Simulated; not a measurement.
# A thicker film of SrO (001) from five thinner ones

In a field along its normal an insulating film takes a dipole p. Written as a length, p/(ε₀AE), it should grow by 1 − 1/ε for each ångström added.

Set-up. Plane waves with PAW datasets (the program's set soft_2), PBEsol; rocksalt films relaxed at a bulk in-plane lattice constant near the measured one, then held in weak fields of both signs with a dipole correction (A is the cell's area, E the outer field).

```
     run  distance between the outer atoms (Å)  p/(ε₀AE) (Å)
 3 units                                 5.029         6.726
 4 units                                 7.585         8.638
 5 units                                10.135        10.529
 6 units                                12.687        12.422
 8 units                                17.791        16.208
10 units                                22.891             ?
```

**Question.** What value belongs in the row marked “?”, and how far can the other rows tell?

A least-squares line through the 5 rows shown has slope 0.7427 and intercept 2.9983; no row lies more than 0.007 Å off it. That slope means ε = 1/(1 − 0.7427) = 3.89. At 22.891 it gives 0.7427 × 22.891 + 2.9983 = 19.999 Å, beyond the rows fitted. Rounding and scatter of the rows alone allow about ±0.014 Å there.

The run itself gives 19.989 Å: a miss of −0.010 Å, or 0.1 % of the value. The length is met to within 1 %, though ε is more sensitive than the length: the two thickest films give ε = 3.87.

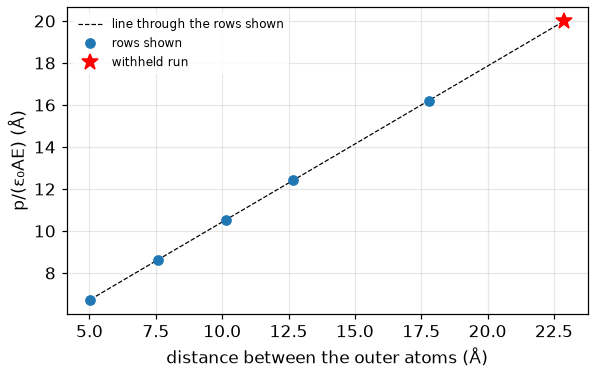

The fit and the withheld run.

**Limits.** This is the electronic response alone. A unit is one step of the cut along the normal (a plane, a pair of planes or a cell), and the layers relax along it, away from their bulk spacing where the functional's lattice constant differs from the one held.

Measured cost of this study's runs, whether or not they are used above (PBEsol, SrO, k-mesh 8×8×1, cutoff 420 eV), all on 4 threads of Arm Neoverse V1, shared host:

| run | atoms | runs | wall time |
| --- | --- | --- | --- |
| relaxation of atoms | 6 | 3 | 15 to 17 s each |
| SCF | 6 | 3 | 4.6 to 5.6 s each |
| relaxation of atoms | 8 | 1 | 27 s |
| SCF | 8 | 3 | 6.9 to 8.4 s each |
| relaxation of atoms | 10 | 3 | 35 to 41 s each |
| SCF | 10 | 3 | 10 to 13 s each |
| relaxation of atoms | 12 | 1 | 63 s |
| SCF | 12 | 3 | 15 to 18 s each |
| relaxation of atoms | 16 | 3 | 92 to 96 s each |
| SCF | 16 | 3 | 28 to 33 s each |
| relaxation of atoms | 20 | 1 | 3.1 min |
| SCF and DOS | 20 | 1 | 47 s |
| SCF | 20 | 2 | 55 to 56 s each |

[Logs are printed without paths, hosts, clocks, repeated set-up lines and the standing remarks that a program may print on its own settings, such as how far it seeks lower states.]
